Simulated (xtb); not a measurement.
# Energy and gradient calculation, with input and output: HfN2H4F2

System: HfN2H4F2.
Method: GFN2-xTB (xtb 6.7.1).

The geometry comes from this level: GFN2-xTB.

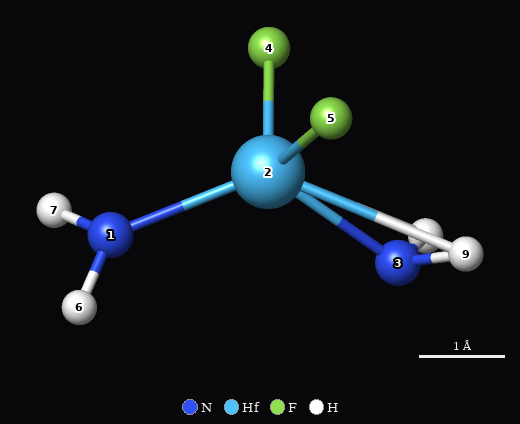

Fig. 1: The structure as given in the input (ball-and-stick view, seen at a tilt; atoms are numbered from 1 in the order of the input). Sticks mark near contacts. Bond lengths as drawn: F–Hf 1.88 Å, Hf–N 2.00 to 2.01 Å, H–Hf 2.54 to 2.58 Å and H–N 1.02 to 1.03 Å.

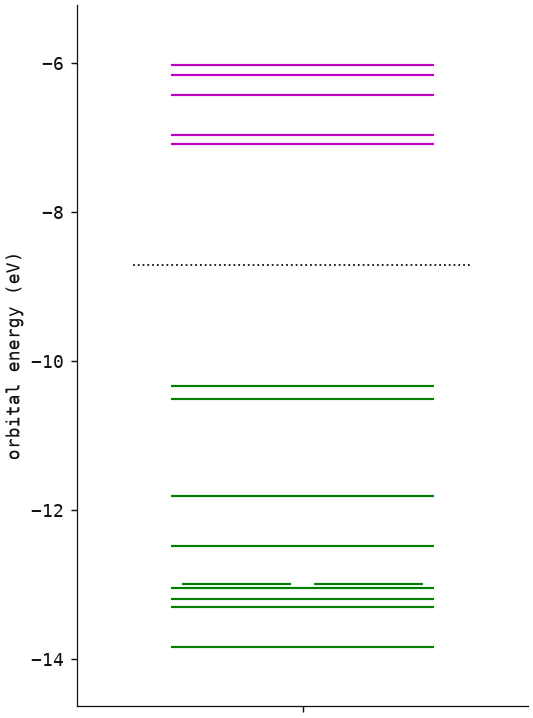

Fig. 2: Orbital energies near the frontier; the dotted line parts filled from empty levels, and levels within 0.02 eV of each other stand side by side. Highest filled −10.34 eV, lowest empty −7.08 eV, 3.26 eV apart.

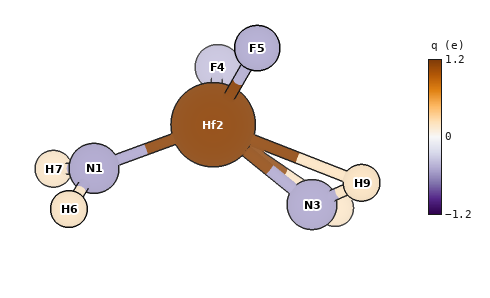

Fig. 3: Mulliken charges, as the colour of each atom (ball-and-stick view, seen at a tilt; atoms are numbered from 1 in the order of the input). By element: N −0.51 to −0.50, Hf +1.13, F −0.43 and H +0.17 to +0.19 e.

The input and output of the run follow.

### Input (coord)
```
$coord angs
    -1.2007300     1.4096500    -0.4446200  N
     0.2868300     0.0619400    -0.3525600  Hf
     0.5583200    -1.0767300     1.2738100  N
    -0.0383600    -1.2428100    -1.6684200  F
     2.0530500     0.6431200    -0.6405000  F
    -1.4470100     2.1762500     0.1786200  H
    -2.0428100     1.1908500    -0.9783300  H
     0.2722000    -2.0507700     1.1292800  H
     1.5585200    -1.1115000     1.5027300  H
$end
```

Launched with:
```bash
xtb --grad --json -- coord > coord.out 2> xtb.err
```

### What the program printed
```
* xtb version 6.7.1
   ID    Z sym.   atoms
    1    7 N      1, 3
    2   72 Hf     2
    3    9 F      4, 5
    4    1 H      6-9

           -------------------------------------------------
          |                Calculation Setup                |
           -------------------------------------------------

          program call               : xtb --grad --json -- coord
          coordinate file            : coord
          omp threads                :                     1

           -------------------------------------------------
          |                 G F N 2 - x T B                 |
           -------------------------------------------------

      * Hamiltonian:
        H0-scaling (s, p, d)           1.850000    2.230000    2.230000
        zeta-weighting                 0.500000
      * Dispersion:
        s8                             2.700000
        a1                             0.520000
        a2                             5.000000
        s9                             5.000000
      * Repulsion:
        kExp                           1.500000    1.000000
        rExp                           1.000000
      * Coulomb:
        alpha                          2.000000
        third order                    shell-resolved
        anisotropic                    true
        a3                             3.000000
        a5                             4.000000
        cn-shift                       1.200000
        cn-exp                         4.000000
        max-rad                        5.000000

          ...................................................
          :                      SETUP                      :
          :.................................................:
          :  # basis functions                  30          :
          :  # atomic orbitals                  29          :
          :  # shells                           15          :
          :  # electrons                        32          :
          :  max. iterations                   250          :
          :  Hamiltonian                  GFN2-xTB          :
          :  restarted?                      false          :
          :  GBSA solvation                  false          :
          :  PC potential                    false          :
          :  electronic temp.          300.0000000     K    :
          :  accuracy                    1.0000000          :
          :  -> integral cutoff          0.2500000E+02      :
          :  -> integral neglect         0.1000000E-07      :
          :  -> SCF convergence          0.1000000E-05 Eh   :
          :  -> wf. convergence          0.1000000E-03 e    :
          :  Broyden damping             0.4000000          :
          :  net charge                          0          :
          :  unpaired electrons                  0          :
          ...................................................

 iter      E             dE          RMSdq      gap      omega  full diag
   1     -4.5564636 -0.455646E+01  0.331E+01    1.11       0.0  T
   2    -15.4279043 -0.108714E+02  0.236E+01   10.27       1.0  T
   3    -17.0641528 -0.163625E+01  0.157E+01    9.72       1.0  T
   4    -18.5684798 -0.150433E+01  0.952E+00    5.29       1.0  T
   5    -18.2516474  0.316832E+00  0.102E+01    6.66       1.0  T
   6    -19.0846628 -0.833015E+00  0.447E+00    2.40       1.0  T
   7    -19.0851913 -0.528484E-03  0.449E+00    2.39       1.0  T
   8    -19.0016469  0.835445E-01  0.610E+00    1.55       1.0  T
   9    -19.0615368 -0.598899E-01  0.453E+00    1.95       1.0  T
  10    -19.0836921 -0.221553E-01  0.301E+00    2.29       1.0  T
  11    -19.0826346  0.105755E-02  0.268E+00    2.36       1.0  T
  12    -19.0525475  0.300870E-01  0.337E+00    2.18       1.0  T
  13    -19.0493810  0.316652E-02  0.347E+00    2.15       1.0  T
  14    -19.0970266 -0.476456E-01  0.247E-01    3.25       1.0  T
  15    -19.0967900  0.236636E-03  0.250E-01    3.30       1.0  T
  16    -19.0967011  0.888186E-04  0.189E-01    3.18       1.0  T
  17    -19.0969935 -0.292316E-03  0.591E-02    3.24       1.0  T
  18    -19.0970405 -0.469916E-04  0.161E-02    3.26       2.1  T
  19    -19.0970367  0.379170E-05  0.261E-02    3.26       1.3  T
  20    -19.0970399 -0.323626E-05  0.136E-02    3.26       2.4  T
  21    -19.0970406 -0.712530E-06  0.733E-03    3.25       4.6  T
  22    -19.0970408 -0.179950E-06  0.240E-03    3.25      13.9  T
  23    -19.0970408 -0.640572E-08  0.942E-04    3.25      35.4  T
  24    -19.0970408 -0.197005E-08  0.108E-04    3.25     308.7  T

   *** convergence criteria satisfied after 24 iterations ***

         #    Occupation            Energy/Eh            Energy/eV
      -------------------------------------------------------------
         1        2.0000           -0.8373388             -22.7851
       ...           ...                  ...                  ...
        10        2.0000           -0.4791511             -13.0384
        11        2.0000           -0.4773169             -12.9885
        12        2.0000           -0.4771738             -12.9846
        13        2.0000           -0.4588384             -12.4856
        14        2.0000           -0.4339433             -11.8082
        15        2.0000           -0.3863707             -10.5137
        16        2.0000           -0.3798077             -10.3351 (HOMO)
        17                         -0.2603018              -7.0832 (LUMO)
        18                         -0.2559085              -6.9636
        19                         -0.2360648              -6.4236
        20                         -0.2264536              -6.1621
        21                         -0.2214018              -6.0246
       ...                                ...                  ...
        29                          0.6507540              17.7079
      -------------------------------------------------------------
                  HL-Gap            0.1195059 Eh            3.2519 eV
             Fermi-level           -0.3200547 Eh           -8.7091 eV

 SCC (total)                   0 d,  0 h,  0 min,  0.005 sec
 SCC setup                      ...        0 min,  0.000 sec (  1.149%)
 Dispersion                     ...        0 min,  0.000 sec (  0.495%)
 classical contributions        ...        0 min,  0.000 sec (  0.206%)
 integral evaluation            ...        0 min,  0.001 sec ( 12.828%)
 iterations                     ...        0 min,  0.003 sec ( 62.702%)
 molecular gradient             ...        0 min,  0.001 sec ( 21.573%)
 printout                       ...        0 min,  0.000 sec (  0.925%)

         :::::::::::::::::::::::::::::::::::::::::::::::::::::
         ::                     SUMMARY                     ::
         :::::::::::::::::::::::::::::::::::::::::::::::::::::
         :: total energy             -19.002639091874 Eh    ::
         :: gradient norm              0.000695968381 Eh/a0 ::
         :: HOMO-LUMO gap              3.251921839056 eV    ::
         ::.................................................::
         :: SCC energy               -19.097034026343 Eh    ::
         :: -> isotropic ES            0.042331487942 Eh    ::
         :: -> anisotropic ES         -0.001572228034 Eh    ::
         :: -> anisotropic XC          0.001104030896 Eh    ::
         :: -> dispersion             -0.003509771594 Eh    ::
         :: repulsion energy           0.094394934469 Eh    ::
         :: add. restraining           0.000000000000 Eh    ::
         :: total charge              -0.000000000000 e     ::
         :::::::::::::::::::::::::::::::::::::::::::::::::::::

           -------------------------------------------------
          |                Property Printout                |
           -------------------------------------------------

    * Orbital Energies and Occupations

         #    Occupation            Energy/Eh            Energy/eV
      -------------------------------------------------------------
         1        2.0000           -0.8373388             -22.7851
       ...           ...                  ...                  ...
         4        2.0000           -0.6290553             -17.1175
         5        2.0000           -0.5437406             -14.7959
         6        2.0000           -0.5161677             -14.0456
         7        2.0000           -0.5083132             -13.8319
         8        2.0000           -0.4886856             -13.2978
         9        2.0000           -0.4848409             -13.1932
        10        2.0000           -0.4791511             -13.0384
        11        2.0000           -0.4773169             -12.9885
        12        2.0000           -0.4771738             -12.9846
        13        2.0000           -0.4588384             -12.4856
        14        2.0000           -0.4339433             -11.8082
        15        2.0000           -0.3863707             -10.5137
        16        2.0000           -0.3798077             -10.3351 (HOMO)
        17                         -0.2603018              -7.0832 (LUMO)
        18                         -0.2559085              -6.9636
        19                         -0.2360648              -6.4236
        20                         -0.2264536              -6.1621
        21                         -0.2214018              -6.0246
        22                         -0.0470764              -1.2810
        23                         -0.0037840              -0.1030
        24                          0.1476153               4.0168
        25                          0.1913429               5.2067
        26                          0.2031806               5.5288
        27                          0.2740587               7.4575
       ...                                ...                  ...
        29                          0.6507540              17.7079
      -------------------------------------------------------------
                  HL-Gap            0.1195059 Eh            3.2519 eV
             Fermi-level           -0.3200547 Eh           -8.7091 eV

     #   Z          covCN         q      C6AA      α(0)
     1   7 N        2.465    -0.505    33.567     8.604
     2  72 Hf       2.924     1.130   131.344    24.673
     3   7 N        2.464    -0.501    33.445     8.588
     4   9 F        0.637    -0.431    13.952     4.408
     5   9 F        0.637    -0.432    13.966     4.410
     6   1 H        0.865     0.175     1.243     1.746
     7   1 H        0.882     0.180     1.210     1.722
     8   1 H        0.912     0.191     1.145     1.674
     9   1 H        0.937     0.194     1.129     1.661

 Mol. C6AA /au·bohr⁶  :       1162.704025
 Mol. C8AA /au·bohr⁸  :      66426.938926
 Mol. α(0) /au        :         57.485944

Wiberg/Mayer (AO) data.
largest (>0.10) Wiberg bond orders for each atom

 ---------------------------------------------------------------------------
     #   Z sym  total        # sym  WBO       # sym  WBO       # sym  WBO
 ---------------------------------------------------------------------------
     1   7 N    3.043 --     2 Hf   0.969     6 H    0.917     7 H    0.909
                             3 N    0.113
     2  72 Hf   3.779 --     3 N    0.992     1 N    0.969     4 F    0.800
                             5 F    0.793
     3   7 N    3.021 --     2 Hf   0.992     9 H    0.891     8 H    0.891
                             1 N    0.113
     4   9 F    0.984 --     2 Hf   0.800
     5   9 F    0.981 --     2 Hf   0.793
     6   1 H    0.969 --     1 N    0.917
     7   1 H    0.968 --     1 N    0.909
     8   1 H    0.963 --     3 N    0.891
     9   1 H    0.962 --     3 N    0.891
 ---------------------------------------------------------------------------

Topologies differ in total number of bonds
Writing topology from bond orders to xtbtopo.mol

molecular dipole:
                 x           y           z       tot (Debye)
 q only:       -0.919       0.269       1.032
   full:       -0.797       0.298       0.637       2.702
molecular quadrupole (traceless):
                xx          xy          yy          xz          yz          zz
 q only:       -0.774      -4.528       3.044       3.361      -3.452      -2.270
  q+dip:        0.179      -6.437       3.647       3.721      -3.863      -3.827
   full:        0.291      -5.226       3.709       3.840      -2.711      -4.000

           -------------------------------------------------
          | TOTAL ENERGY              -19.002639091874 Eh   |
          | GRADIENT NORM               0.000695968381 Eh/α |
          | HOMO-LUMO GAP               3.251921839056 eV   |
           -------------------------------------------------

------------------------------------------------------------------------
------------------------------------------------------------------------
 total:
 *  cpu-time:     0 d,  0 h,  0 min,  0.011 sec
 * ratio c/w:     1.000 speedup
 SCF:
 *  cpu-time:     0 d,  0 h,  0 min,  0.005 sec
 * ratio c/w:     1.000 speedup
```

### Standard error
```
normal termination of xtb
```

### Summary

```json
{"quantity": "outcome", "value": "converged"}
{"quantity": "electrons treated", "value": "32"}
{"quantity": "total energy", "value": "−19.002639 hartree"}
{"quantity": "dispersion energy", "value": "−0.003510 hartree"}
{"quantity": "basis functions", "value": "30"}
{"quantity": "largest force", "value": "0.019 eV/Å"}
{"quantity": "HOMO", "value": "−10.34 eV"}
{"quantity": "LUMO", "value": "−7.08 eV"}
{"quantity": "dipole moment", "value": "2.70 D"}
{"quantity": "hardware", "value": "1 thread of Intel Xeon (Granite Rapids), 128 GiB of memory available, shared host"}
{"quantity": "peak memory", "value": "0.07 GiB"}
```
